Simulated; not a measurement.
# Al(111) with 4 layers of random Al-Ti, 2x2: scattering by chemical disorder, part 2 of 2

Wanted: resistance against the alloy's length, first Al(111) with 4 layers of random Al-Ti, 2x2.

unnamed code; plane-wave DFT, PBE, PAW files; ballistic transport by layer matching (Landauer), zero bias; PAW set soft_1.

So far. Step 3 (With 8 alloy layers): Over the solved energies the transmission per spin lies between 0.905 and 0.972, out of 5.48 channels of the lead on average (up to 5.59). The log calls the step of a lead's potential too much.

### 4. With 12 alloy layers

System of this step: Al(111) with 12 layers of random Al-Ti, 2x2. The cell holds 72 atoms: 48 Al and 24 Ti. Its edges and angles: a = 5.725 Å, b = 5.725 Å, c = 42.068 Å, α = 90.0°, β = 90.0°, γ = 120.0°. It derives from Al. Regions: lead, 24 atoms (24 Al); scattering region, 48 atoms (24 Ti and 24 Al). The structure is stacked along c, and the current runs across the ab planes.

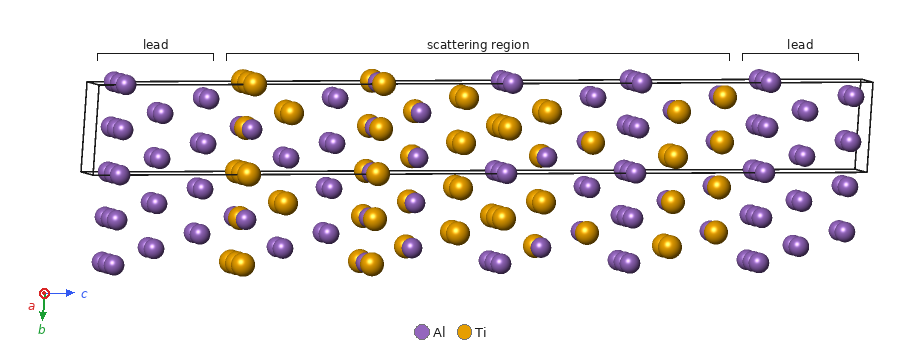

The cell of this step (aluminium purple, titanium orange). 1×2×1 cells are drawn. Some periodic images of atoms are drawn too.

File input.yaml:

```yaml
crystal:
  lattice:
    - [5.7246940741, 0.0, 0.0]
    - [-2.862347037, 4.957730497, 0.0]
    - [0.0, 0.0, 42.0677382451]
  atoms:
    - { symbol: Al, position: [0.0, 0.0, 0.0277777778] }
    - { symbol: Al, position: [0.0, 0.5, 0.0277777778] }
    - { symbol: Al, position: [0.5, 0.0, 0.0277777778] }
    - { symbol: Al, position: [0.5, 0.5, 0.0277777778] }
    - { symbol: Al, position: [0.1666666667, 0.3333333333, 0.0833333333] }
    - { symbol: Al, position: [0.1666666667, 0.8333333333, 0.0833333333] }
    - { symbol: Al, position: [0.6666666667, 0.3333333333, 0.0833333333] }
    - { symbol: Al, position: [0.6666666667, 0.8333333333, 0.0833333333] }
    - { symbol: Al, position: [0.3333333333, 0.1666666667, 0.1388888889] }
    - { symbol: Al, position: [0.3333333333, 0.6666666667, 0.1388888889] }
    - { symbol: Al, position: [0.8333333333, 0.1666666667, 0.1388888889] }
    - { symbol: Al, position: [0.8333333333, 0.6666666667, 0.1388888889] }
    - { symbol: Ti, position: [0.0, 0.0, 0.1944444444] }
    - { symbol: Al, position: [0.0, 0.5, 0.1944444444] }
    - { symbol: Ti, position: [0.5, 0.0, 0.1944444444] }
    - { symbol: Ti, position: [0.5, 0.5, 0.1944444444] }
    - { symbol: Ti, position: [0.1666666667, 0.3333333333, 0.25] }
    - { symbol: Al, position: [0.1666666667, 0.8333333333, 0.25] }
    - { symbol: Ti, position: [0.6666666667, 0.3333333333, 0.25] }
    - { symbol: Al, position: [0.6666666667, 0.8333333333, 0.25] }
    - { symbol: Al, position: [0.3333333333, 0.1666666667, 0.3055555556] }
    - { symbol: Al, position: [0.3333333333, 0.6666666667, 0.3055555556] }
    - { symbol: Al, position: [0.8333333333, 0.1666666667, 0.3055555556] }
    - { symbol: Al, position: [0.8333333333, 0.6666666667, 0.3055555556] }
    - { symbol: Ti, position: [0.0, 0.0, 0.3611111111] }
    - { symbol: Ti, position: [0.0, 0.5, 0.3611111111] }
    - { symbol: Al, position: [0.5, 0.0, 0.3611111111] }
    - { symbol: Al, position: [0.5, 0.5, 0.3611111111] }
    - { symbol: Ti, position: [0.1666666667, 0.3333333333, 0.4166666667] }
    - { symbol: Ti, position: [0.1666666667, 0.8333333333, 0.4166666667] }
    - { symbol: Al, position: [0.6666666667, 0.3333333333, 0.4166666667] }
    - { symbol: Al, position: [0.6666666667, 0.8333333333, 0.4166666667] }
    - { symbol: Ti, position: [0.3333333333, 0.1666666667, 0.4722222222] }
    - { symbol: Ti, position: [0.3333333333, 0.6666666667, 0.4722222222] }
    - { symbol: Ti, position: [0.8333333333, 0.1666666667, 0.4722222222] }
    - { symbol: Ti, position: [0.8333333333, 0.6666666667, 0.4722222222] }
    - { symbol: Al, position: [0.0, 0.0, 0.5277777778] }
    - { symbol: Ti, position: [0.0, 0.5, 0.5277777778] }
    - { symbol: Al, position: [0.5, 0.0, 0.5277777778] }
    - { symbol: Ti, position: [0.5, 0.5, 0.5277777778] }
    - { symbol: Ti, position: [0.1666666667, 0.3333333333, 0.5833333333] }
    - { symbol: Ti, position: [0.1666666667, 0.8333333333, 0.5833333333] }
    - { symbol: Ti, position: [0.6666666667, 0.3333333333, 0.5833333333] }
    - { symbol: Al, position: [0.6666666667, 0.8333333333, 0.5833333333] }
    - { symbol: Al, position: [0.3333333333, 0.1666666667, 0.6388888889] }
    - { symbol: Al, position: [0.3333333333, 0.6666666667, 0.6388888889] }
    - { symbol: Al, position: [0.8333333333, 0.1666666667, 0.6388888889] }
    - { symbol: Ti, position: [0.8333333333, 0.6666666667, 0.6388888889] }
    - { symbol: Al, position: [0.0, 0.0, 0.6944444444] }
    - { symbol: Al, position: [0.0, 0.5, 0.6944444444] }
    - { symbol: Al, position: [0.5, 0.0, 0.6944444444] }
    - { symbol: Al, position: [0.5, 0.5, 0.6944444444] }
    - { symbol: Al, position: [0.1666666667, 0.3333333333, 0.75] }
    - { symbol: Ti, position: [0.1666666667, 0.8333333333, 0.75] }
    - { symbol: Ti, position: [0.6666666667, 0.3333333333, 0.75] }
    - { symbol: Ti, position: [0.6666666667, 0.8333333333, 0.75] }
    - { symbol: Al, position: [0.3333333333, 0.1666666667, 0.8055555556] }
    - { symbol: Al, position: [0.3333333333, 0.6666666667, 0.8055555556] }
    - { symbol: Ti, position: [0.8333333333, 0.1666666667, 0.8055555556] }
    - { symbol: Ti, position: [0.8333333333, 0.6666666667, 0.8055555556] }
    - { symbol: Al, position: [0.0, 0.0, 0.8611111111] }
    - { symbol: Al, position: [0.0, 0.5, 0.8611111111] }
    - { symbol: Al, position: [0.5, 0.0, 0.8611111111] }
    - { symbol: Al, position: [0.5, 0.5, 0.8611111111] }
    - { symbol: Al, position: [0.1666666667, 0.3333333333, 0.9166666667] }
    - { symbol: Al, position: [0.1666666667, 0.8333333333, 0.9166666667] }
    - { symbol: Al, position: [0.6666666667, 0.3333333333, 0.9166666667] }
    - { symbol: Al, position: [0.6666666667, 0.8333333333, 0.9166666667] }
    - { symbol: Al, position: [0.3333333333, 0.1666666667, 0.9722222222] }
    - { symbol: Al, position: [0.3333333333, 0.6666666667, 0.9722222222] }
    - { symbol: Al, position: [0.8333333333, 0.1666666667, 0.9722222222] }
    - { symbol: Al, position: [0.8333333333, 0.6666666667, 0.9722222222] }
kpoints:
  mp_grid: { grid: [5, 5, 1] }
hamiltonian:
  xc: pbe
  pseudopotentials: { kind: paw, paw: { folder: soft_1 } }
scf:
  occupations: { method: fermi_dirac, width: 0.1 }
output:
  transmission:
    leads: [[0, 4]]
    kmesh: [10, 10]
    e_range: [-0.05, 0.05]
    de: 0.05
  write_potential: true
  write_density: true
  volumetric_format: npy
```

Command:

```
> dft run input.yaml --threads 4 --pin off --max-ram 15360MiB --backend cpu --events-out ev --progress --plain --runs-dir out
```

Numbers of over 12 decimals in the logs are rounded to 6 here.

The log of the run:

```text
[...]
Crystal: 72 atoms, lattice volume = 1193.945 Å³
Basis set: ecut = 420 eV, 23469 PW (Γ)
Bands: 288, of which v1, the nominal top of the filled ones, is band 216 counted from 1 (215 counted from 0)
Symmetry: 1 space group operations
[...]
k-points: 13 of 25 (time reversal used)
[...]
SCF iter   1: F=—  HF=-85828.805690 eV  |F-HF|=—  |Δ(HF+E_count)|=         —  Δρ=4.84e-2  dr2=3.64e3  ethr=3.10e-3  ⟨swp⟩=6.5  Hψ=15095  notcnv=0
[...]
SCF iter  10: F=-85804.246188 eV  HF=-85804.246188 eV  |F-HF|=3.10e-8  |Δ(HF+E_count)|=  1.60e-10  Δρ=1.03e-6  dr2=3.39e-8  ethr=2.31e-11  ⟨swp⟩=12.0  Hψ=15476  notcnv=0
SCF 1 converged in 10 iterations: F = -85804.246188 eV  dr2 = 3.39e-8
[...]
transmission: 273 of 2704 steps passed
transmission: 549 of 2704 steps passed
[...]
transmission: 2704 of 2704 steps passed
SCF converged after 10 iterations
Free energy (F): -85804.246188 eV
[...]
Internal energy: -85802.357327 eV  (E = F + TS)
E sigma→0 (E₀):  -85803.301758 eV
Entropy (-TS):   -1.888862 eV (-26.234 meV/atom)
Fermi energy:    9.769686 eV
[...]
--- Band table (eV; the first three rows and the last of 13) ---
  k-point 0: bands = [... 212 lower, 9.2875, 9.3413, 9.3616, 9.4194, 9.4318, 9.5006, 9.5199, 9.5594, ... 68 higher]
  k-point 1: bands = [... 212 lower, 9.4362, 9.5018, 9.5611, 9.6233, 9.6440, 9.6797, 9.7032, 9.7405, ... 68 higher]
  k-point 2: bands = [... 212 lower, 9.7636, 9.7892, 9.8224, 9.8392, 9.8448, 9.8634, 9.9187, 9.9514, ... 68 higher]
  k-point 12: bands = [... 212 lower, 9.6461, 9.6620, 9.6836, 9.7175, 9.7518, 9.8015, 9.8321, 9.8903, ... 68 higher]
--- Transmission ---
  basis      : 253 plane waves across, 52 finite elements along
  points     : 52, standing for a mesh of 10 x 10
[...]
channels       : 5.590000e0 a spin
[...]
junction   : crystal 0 to crystal 0, 0.70 to 40.43 Å
    transmission   : 6.781333e-1 a spin
[...]
```

Wall time 12 min (4 threads of Arm Neoverse V2, shared host); peak memory 7.4 GiB.

Numbers from this step:

```yaml
free_energy: -85804.2462 eV
energy_at_zero_smearing: -85803.3018 eV
fermi_energy: 9.770 eV
transmission_per_spin_nearest_the_fermi_level: 0.6781
step_of_the_lead_s_potential: 36.1 meV
```

Per spin. The transmission, zone mean by energy, zero at the Fermi level:

```csv
energy (eV),"transmission, zone mean"
-0.0500,0.622
0.0000,0.678
0.0500,0.697
```

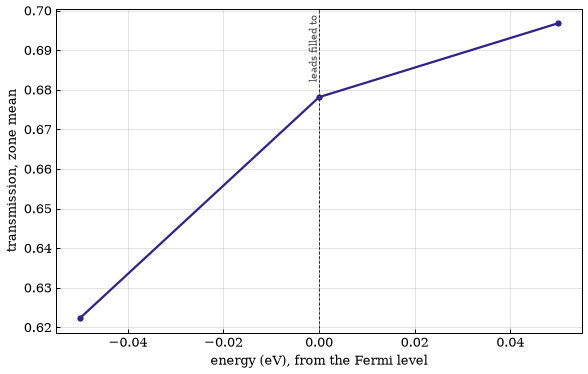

Transmission, zone mean against energy.

Over the solved energies the transmission per spin lies between 0.622 and 0.697, out of 5.47 channels of the lead on average (up to 5.59). The log calls the step of a lead's potential too much.

### 5. Resistance against length

This step: plane-wave DFT, PBE, PAW files; ballistic transport by layer matching (Landauer), zero bias; residual resistivity from the slope of the area resistance, atoms on the host's lattice; PAW set soft_1.

This step gave:

```
resistivity           : 118.7 µΩ cm
intercept             : 1.340 fΩ m²
scatter about the fit : 0.2314 fΩ m²
```

Resistance, by row:

```csv
run,length (Å),T,channels N,RA (fΩ m²)
n4,9.348,1.116,5.47,2.613
n8,18.7,0.9393,5.483,3.232
n12,28.05,0.6657,5.47,4.832
```

Table of area resistance by length of the alloy:

```csv
length of the alloy (Å),area resistance (fΩ m²)
9.35,2.61
18.70,3.23
28.05,4.83
```

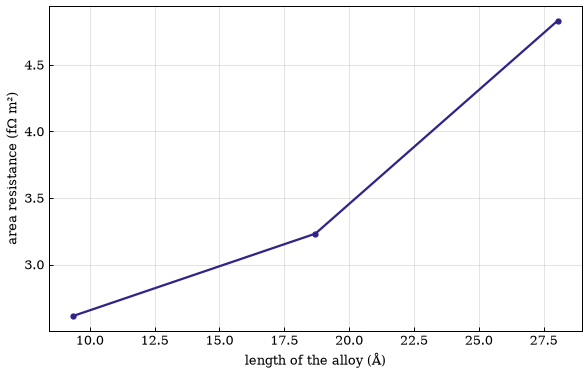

Area resistance, plotted against length of the alloy.

The area resistance goes from 2.6 to 4.8 fΩ m² between 9.3 and 28.0 Å, a slope of 119 µΩ cm.

By hand from the end points: (4.832 − 2.613) fΩ m² / (28.05 − 9.35) Å = 119 µΩ cm, since 1 fΩ m² per Å is 1000 µΩ cm.

### 6. Summary of results

* resistivity from the slope: 119 µΩ cm
* area resistance over 9.35 Å: 2.61 fΩ m²
* area resistance over 18.7 Å: 3.23 fΩ m²
* area resistance over 28.0 Å: 4.83 fΩ m²

What this shows: The slope gives 119 µΩ cm. The points scatter by 0.23 fΩ m² about the line, with one random draw a length in a 2x2 cell, so the slope is a rough value. Read with a model of isotropic scattering on a spherical Fermi surface and the lead's 1.5×10¹⁵ S/m², this slope means a mean free path near 4.2 Å (a rough figure, since the alloy's own channel count differs); over these lengths the model's slope is within 3 % of its bulk resistivity, though a free path of a few ångströms strains the picture. The atoms sit on the host's lattice, so scattering by size misfit is left out. With 50 % of Ti, whose own structure is another, this is a hypothetical phase. A lead's potential steps by up to 36 meV from period to period, which the log calls too much, so longer leads could move the result.

[Logs are printed without paths, hosts, clocks, repeated set-up lines and the standing remarks that a program may print on its own settings, such as how far it seeks lower states.]

[Hosts, paths, dates, database ids (printed as entryN), source tags and the programs' standing remarks are cut or masked in the printed files.]
